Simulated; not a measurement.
# Run report: ZrRu, single-point calculation

System: ZrRu (Pm-3m, 2 atoms in the cell).
Method: DFT PBE, scalar-relativistic, plane waves, PAW, no spin polarisation.

It belongs to a series of runs on one base structure; here: volume 17.527 Å³/atom.

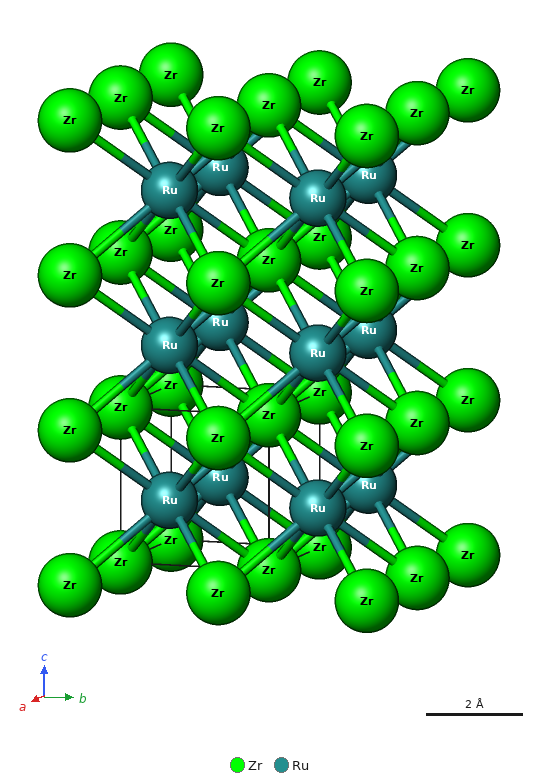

**Figure 1.** The structure as given in the input (ball-and-stick view of the cell of the calculation, repeated 2 × 2 × 3, seen slightly off an axis).

Summary:

| quantity | value |
| --- | --- |
| outcome | converged |
| space group (tolerance 0.01 Å) | Pm-3m (221) |
| electrons treated | 28 |
| free energy | −10063.8292 eV |
| Fermi energy | 18.535 eV |
| gap on the k-point mesh | none (metallic) |
| pressure | −0.40 GPa |
| largest force (length of the vector) | under 0.001 eV/Å |
| hardware | 8 threads of Arm Neoverse V2, 24 GiB of memory available, shared host |
| peak memory | 0.36 GiB |

Input:
```yaml
crystal:
  lattice:
    - [3.2727343869, 0.0, 0.0]
    - [0.0, 3.2727343869, 0.0]
    - [0.0, 0.0, 3.2727343869]
  atoms:
    - { symbol: Zr, position: [0.0, 0.0, 0.0] }
    - { symbol: Ru, position: [0.5, 0.5, 0.5] }
basis:
  ecutwfc: 420
  ecutrho_ratio: 4
kpoints:
  mp_grid: { grid: [10, 10, 10] }
hamiltonian:
  xc: pbe
scf:
  occupations: { method: gaussian, width: 0.05 }
output:
  forces: true
  stress: true
  eigenvalues: true
```

Run as:
```bash
dft run input.yaml --threads 8 --pin off --max-ram 15360MiB --backend cpu --events-out ev --progress --plain --runs-dir out
```

Log:
```
Engine: dft, aarch64-unknown-linux-gnu
Pseudopotentials: kind: paw
Pseudopotential: Zr, paw, valence charge 12, recommended cutoff 420 eV (normal), Zr.paw
Pseudopotential: Ru, paw, valence charge 16, recommended cutoff 420 eV (normal), Ru.paw
Functional definition: PBE
  parameter kappa = 0.804
  parameter beta = 0.06672455060314922
  exchange = pbe_x(kappa = kappa, mu = beta*pi^2/3)
  correlation = pbe_c(beta = beta)
Crystal: 2 atoms, lattice volume = 35.054 Å³
Basis set: ecut = 420 eV, 691 PW (Γ), exchange–correlation on 48×48×48 points (8 copies of the dense FFT grid, shifted against one another)
Bands: 18, of which v1, the nominal top of the filled ones, is band 14 counted from 1 (13 counted from 0)
Symmetry: 48 space group operations
Space group: Pm-3m (ITA 221), of the structure as read, at distance tolerance 3.3e-5 Å
k-points: 56 of 1000
Non-local potential: Zr, projectors of the file, l = 0: 3, l = 1: 2, l = 2: 2, l = 3: 2
Non-local potential: Ru, projectors of the file, l = 0: 3, l = 1: 2, l = 2: 2, l = 3: 1
PAW form: soft (Blöchl's): semilocal exchange-correlation on the pseudo side does not see the compensation charge
PAW one-centre angular grid: Zr, 590 points (default); XC on 64 Gauss nodes
PAW one-centre angular grid: Ru, 590 points (default); XC on 64 Gauss nodes
Initial density: superposition of atomic densities (neutral atoms: chi_scale 0, normalization atom), corrected by the library's trained network
Initial wavefunctions: pseudopotential atomic-orbital guess
Functional: x = pbe(κ = 0.804, μ = 0.2195149727645171), c = pbe(β = 0.06672455060314922)
SCF iter   1: F=—  HF=-10063.828599 eV  |F-HF|=—  |Δ(HF+E_count)|=         —  Δρ=1.70e-3  dr2=1.12e-3  ethr=1.77e-3  ⟨swp⟩=4.8  Hψ=4089  notcnv=0
preconditioner: auto → none  [metal: Δε(μ)=0.006 eV  Ē_g=4.657 eV  σ=0.050 eV  W_gap=0.07  n_scr=6 (ndim 8)  ℏωp=21.7 eV  f_vac=0.000  D(μ)=0.59/eV (n_scr^D=0)  sad-step TF]
SCF iter   2: F=—  HF=-10063.829194 eV  |F-HF|=—  |Δ(HF+E_count)|=   5.95e-4  Δρ=1.12e-3  dr2=5.90e-4  ethr=4.02e-6  ⟨swp⟩=2.0  Hψ=2240  notcnv=0
SCF iter   3: F=—  HF=-10063.829189 eV  |F-HF|=—  |Δ(HF+E_count)|=   4.28e-6  Δρ=1.70e-4  dr2=3.11e-6  ethr=2.11e-6  ⟨swp⟩=2.1  Hψ=1650  notcnv=0
SCF iter   4: F=—  HF=-10063.829200 eV  |F-HF|=—  |Δ(HF+E_count)|=   1.05e-5  Δρ=7.96e-5  dr2=2.63e-6  ethr=1.11e-8  ⟨swp⟩=2.0  Hψ=1790  notcnv=0
iter 5 did not close the SCF: its close was put off for the readings that it lacked (scf_convergence_deferred on its scf_iter line)
SCF iter   5: F=-10063.829200 eV  HF=-10063.829200 eV  |F-HF|=4.80e-8  |Δ(HF+E_count)|=   2.67e-7  Δρ=1.98e-5  dr2=3.56e-8  ethr=9.40e-9  ⟨swp⟩=2.2  Hψ=1401  notcnv=0
SCF iter   6: F=-10063.829200 eV  HF=-10063.829200 eV  |F-HF|=7.46e-11  |Δ(HF+E_count)|=   6.44e-8  Δρ=1.26e-6  dr2=2.50e-10  ethr=1.27e-10  ⟨swp⟩=2.5  Hψ=3727  notcnv=0
SCF 1 converged in 6 iterations: F = -10063.829200 eV  dr2 = 2.50e-10
  greatest PAW one-centre occupation: 0.999 electrons in one spin orbital (limit 2), on the Ru atom at site 1 (counted from 0), in its partial waves of l = 0
SCF converged after 6 iterations
Free energy (F): -10063.829200 eV
Harris-Foulkes:  -10063.829200 eV  (|F-HF|=7.46e-11)
Internal energy: -10063.828405 eV  (E = F + TS)
E sigma→0 (E₀):  -10063.828802 eV
Entropy (-TS):   -0.000795 eV (-0.397 meV/atom)
Fermi energy:    18.534869 eV
--- Per-component energies (eV) ---
  E_band       = -173.985120
  E_kinetic    = 849.744568
  E_local      = -2075.492724  (includes V_loc(G=0)·N_el)
  E_nonlocal   = 422.841163
  E_hartree    = 681.543876
  E_xc         = -353.158250
  E_vxc        = -431.328717  (∫ρ·V_xc dr)
  E_paw        = -6415.094632  (= ΣΔE_a)
  E_vpaw       = -302.837197  (= ΣTr[D̂ρ^β])
  E_aug_tail   = -0.000164  (compensation charges beyond the density's cutoff)
  E_ewald      = -3174.212240
  E_smearing   = -0.000795  (= −TS)
  E_closure    = 0.000000  (closes the sum)
  Σ components = -10063.829200   (vs F -10063.829200, Δ=0.00e0)
--- Forces (eV/Å), atoms counted from 1 ---
  atom   1  Zr    -0.00000000    -0.00000000     0.00000000
  atom   2  Ru     0.00000000    -0.00000000    -0.00000000
  max |Σ_I F_I| component: 4.02e-29 eV/Å
--- Stress (GPa, compression-positive) ---
       -0.396580      -0.000000       0.000000
       -0.000000      -0.396580       0.000000
        0.000000      -0.000000      -0.396580
  P = ⅓ Tr σ = -0.3966 GPa (-3.966 kbar)
--- Band table (eV; the first three rows and the last of 56) ---
  k-point 0: bands = ["-54.0379", "-30.3934", "-24.0233", "-24.0233", "-24.0233", "-8.2337", "-8.2337", "-8.2337", "11.8382", "13.8219", "13.8219", "16.9218", "16.9218", "16.9218", "20.2661", "20.2661", "23.2466", "23.2466"]
  k-point 1: bands = ["-54.0375", "-30.3907", "-24.0287", "-24.0225", "-24.0225", "-8.2812", "-8.2322", "-8.2322", "12.0430", "13.9182", "13.9801", "16.9020", "16.9020", "16.9765", "20.0435", "20.3458", "22.6139", "22.6139"]
  k-point 2: bands = ["-54.0364", "-30.3839", "-24.0427", "-24.0203", "-24.0203", "-8.4035", "-8.2281", "-8.2281", "12.6233", "14.1998", "14.4027", "16.8612", "16.8612", "17.1285", "19.4475", "20.5168", "21.5048", "21.5048"]
  k-point 55: bands = ["-54.0247", "-30.2824", "-24.0818", "-24.0818", "-24.0818", "-8.6075", "-8.6075", "-8.6075", "15.8519", "15.8519", "15.8519", "16.6474", "16.6474", "16.6474", "18.6006", "18.6006", "23.6339", "23.6339"]
```

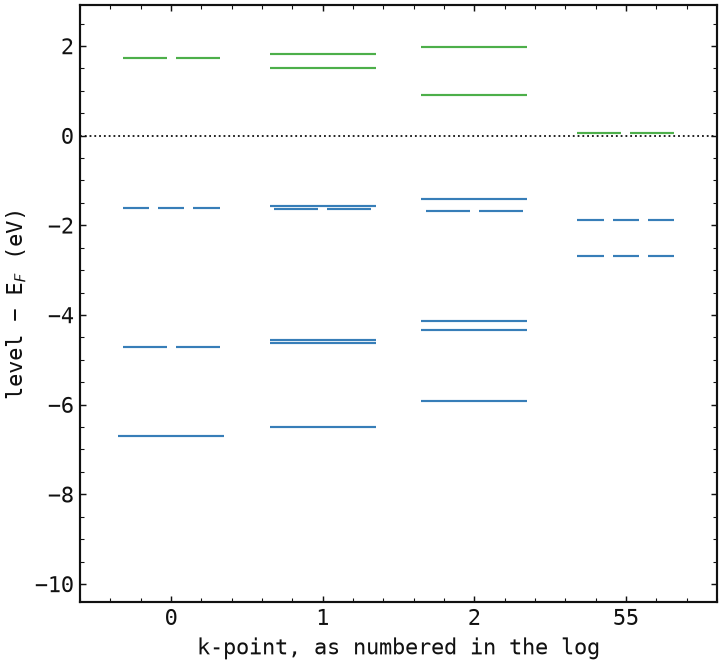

**Figure 2.** Kohn–Sham levels near the Fermi level (dotted) at the few k-points that the log prints; levels within 0.02 eV of each other stand side by side. The system is metallic on the full mesh.

Timing: the PBE single point behind this (2 atoms in its input) took 0.35 s (wall time) on 8 threads of Arm Neoverse V2. The machine was shared, and the program was a development build.
